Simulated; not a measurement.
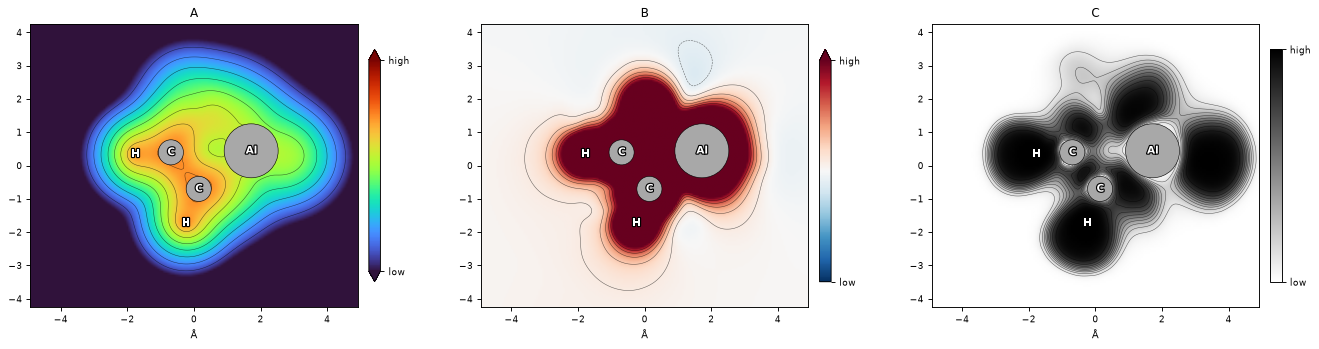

C$_{2}$H$_{4}$AlB (SMILES [BH]1C=[CH][AlH]1): 3 fields on the plane of atoms C1, C2 and H7, with unlabelled colour scales. Grey discs cover the atomic cores.

Geometry: PBE0-D3(BJ)/def2-SVP.

These are results of an electronic-structure code, isolated molecule in a Gaussian basis; Kohn-Sham density functional theory, functional PBE0, not measurements.

### Match the panels to the quantities (electron density, electron localisation function and electrostatic potential).

Panel A: electron density. Panel B: electrostatic potential (strongly positive close to the atoms and fading to about zero outside). Panel C: electron localisation function. From the grid: C–C (1.38 Å): ρ at the midpoint is about 2.2 e/Å³; the ELF peaks at about 0.90 between the atoms: localised, covalent bonding. C–Al (1.95 Å): ρ at the midpoint is about 0.65 e/Å³; the ELF peaks at about 0.90 between the atoms, as expected for a polar covalent bond.

Cost: the run behind this (8 atoms in its input) took 13 s on 2 threads of AMD EPYC (Zen 3). The command was `dft run input.yaml --threads 2 --pin off --max-ram 4350MiB --events-out events.jsonl --progress --plain --runs-dir runs`. The host was shared, so the time is rough. The program was a development build.
